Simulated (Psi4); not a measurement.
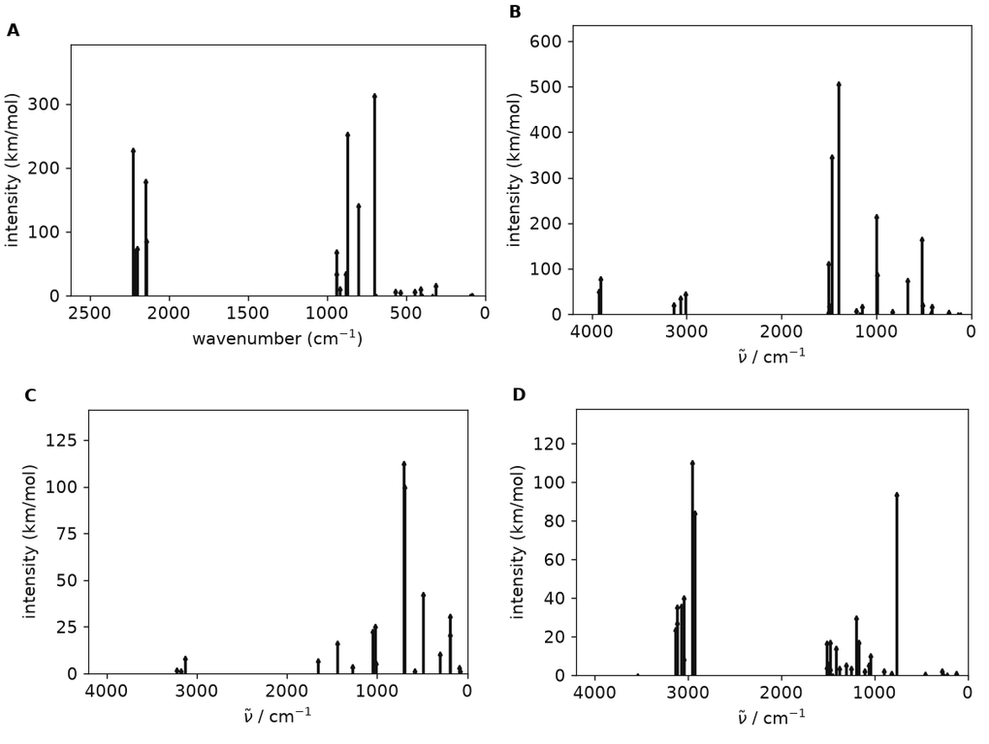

Unscaled harmonic wavenumbers and double-harmonic intensities, PBE0/def2-TZVP (dispersion D4), Psi4 1.11, at a geometry relaxed at this level, isolated molecule. Modes within 2 cm⁻¹ of each other count as one line, with their intensities summed.

> Which panel belongs to which molecule?
1. CH₅BO₃, SMILES COB(O)O
2. C₃H₉N, SMILES CCNC
3. C₂H₃F₂Ga, SMILES C=[CH][Ga]([F])[F], singlet
4. GeSi₂H₈, SMILES [SiH3][SiH2][GeH3], singlet

A: 4 (most intense lines at 700.2, 873.0 and 2226.1 cm⁻¹)
B: 1 (most intense lines at 1399.4, 1471.9 and 1002.6 cm⁻¹)
C: 3 (most intense lines at 702.8, 694.5 and 488.4 cm⁻¹)
D: 2 (most intense lines at 2952.4, 765.9 and 2926.3 cm⁻¹)

Caveats, for all or some of the runs: one conformer of a flexible molecule.
